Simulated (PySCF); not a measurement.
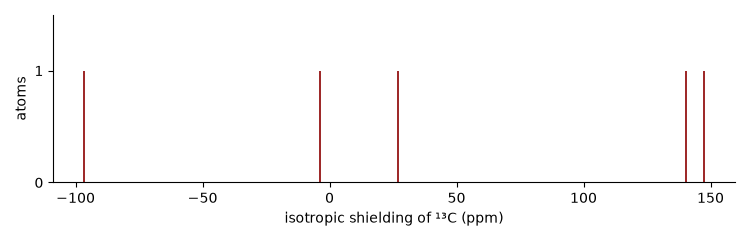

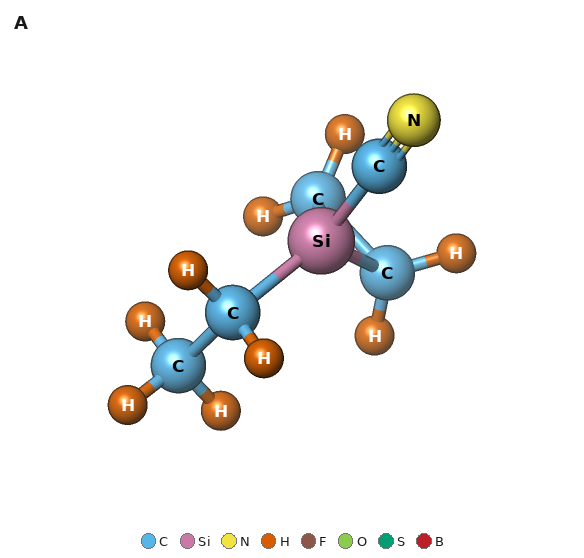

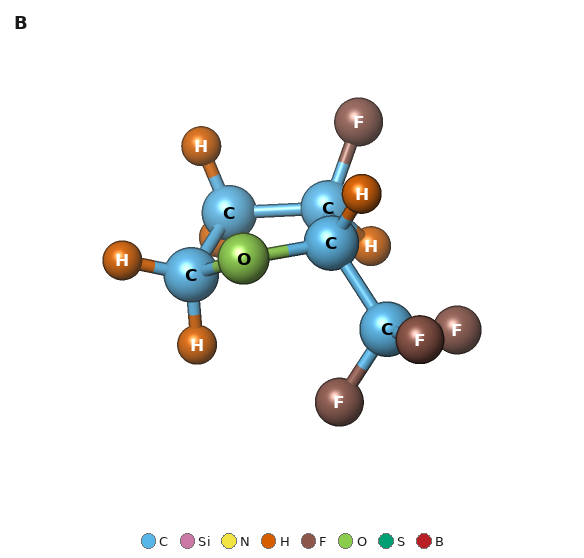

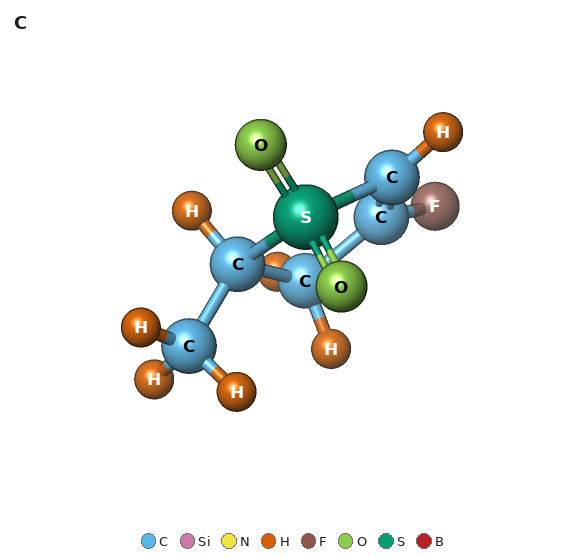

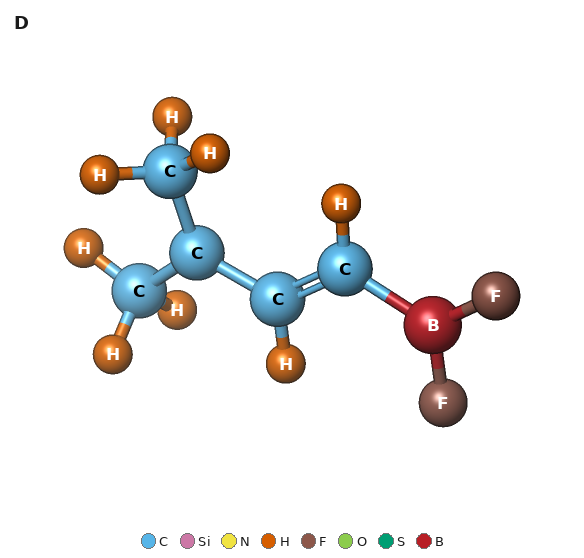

The sticks are computed shieldings of one of the molecules, for one fixed geometry (GFN2-xTB) with near-equal lines merged to their mean. Low shielding means a high chemical shift. Method: GIAO PBE0/pcSseg-1 NMR shielding, non-relativistic, gas phase (PySCF 2.14.0).

Match the spectrum to a structure.

D, `C[C+](C)/C=C/B(F)F`. Its 5 C atoms give lines at −96.6, −3.9, 27.1, 140.5, 147.3 ppm.

The geometry is semi-empirical. Around B such bond lengths and angles can be off by a tenth of an ångström or more and by several degrees, and values that hang on the shape move with them.

Timing: 4 timed runs behind this (PBE0/pcSseg-1 NMR shielding; inputs of 16 atoms) took 18 to 33 s of wall time each, on one thread of Arm Neoverse V1. The hosts were shared, so the times are rough.
